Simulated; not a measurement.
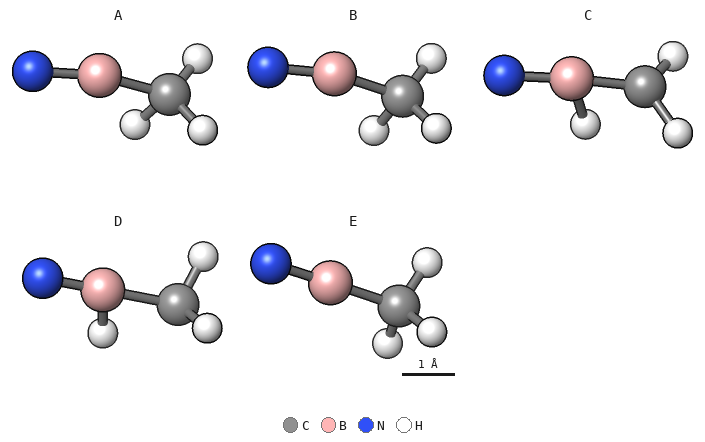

5 geometries from one relaxation of CH3BN (multiplicity 2), in shuffled order. Style: ball-and-stick. Shown at a tilt.

The run was meant to prepare an end point of a later path (hydrogen shift) calculation, from a guessed geometry; whether the relaxed structure still is that end point isn't judged here.

Method: UKS PBE0-D4/def2-SVP. (collinear spin; force threshold 0.02 eV/Å; at most 50 steps)

### Order the frames from highest to lowest energy.

D, C, A, B, E. They are steps 0, 2, 4, 5, 11, at +3.250 eV, +1.913 eV, +0.450 eV, +0.183 eV relative to the last. The largest move after the best rigid fit is that of an H atom, 1.06 Å. By element the largest moves are H 1.06 Å, N 0.45 Å, C 0.28 Å, B 0.27 Å. Some distances before and after: B–H 1.170 → 2.145 Å, C–H 1.599 → 1.103 Å, B–N 1.241 → 1.313 Å, B–C 1.555 → 1.528 Å. New bonds form: C–H (1.60 → 1.10 Å). Bonds break: B–H (1.17 → 2.15 Å). The energy falls by 3.250 eV in 11 geometry steps. The largest force component goes from 4.4 to 0.018 eV/Å.

The PBE0-D4/def2-SVP relaxation behind this (6 atoms in its input) took 61 s (wall time) on one thread of Intel Xeon at 2.7 GHz, with a peak memory of 0.15 GiB. The host was shared with other jobs. The program was a development build.
